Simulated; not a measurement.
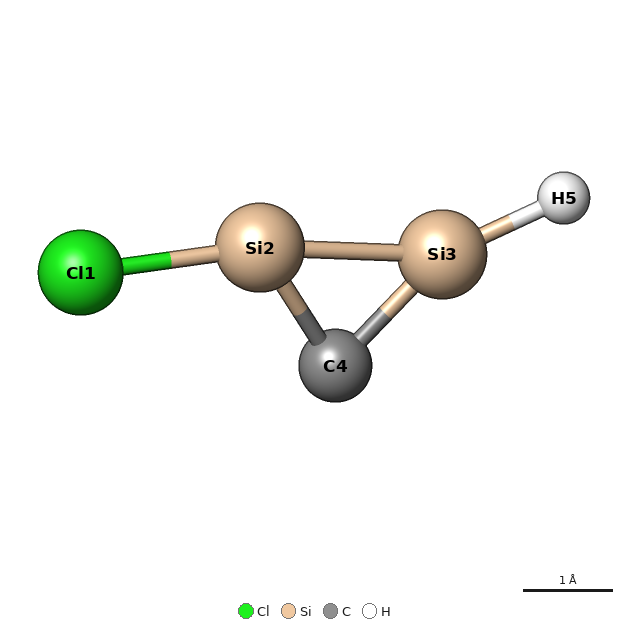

Atoms carry their numbers in the input. The geometry was computed by an optimisation with PBE-D4/def2-SVP. No frequency run is at hand to confirm it as a minimum.

Which bond is the longest?

Answer. Si2–Si3, 2.183 Å.

What is the dihedral angle Cl1–Si2–C4–Si3?

Answer. 178° in size, that is anti.

Time and hardware: the calculation behind this (5 atoms in its input) took 12 s (wall time) on 2 threads of Arm Neoverse V1. The host was shared with other jobs. The program was a development build.
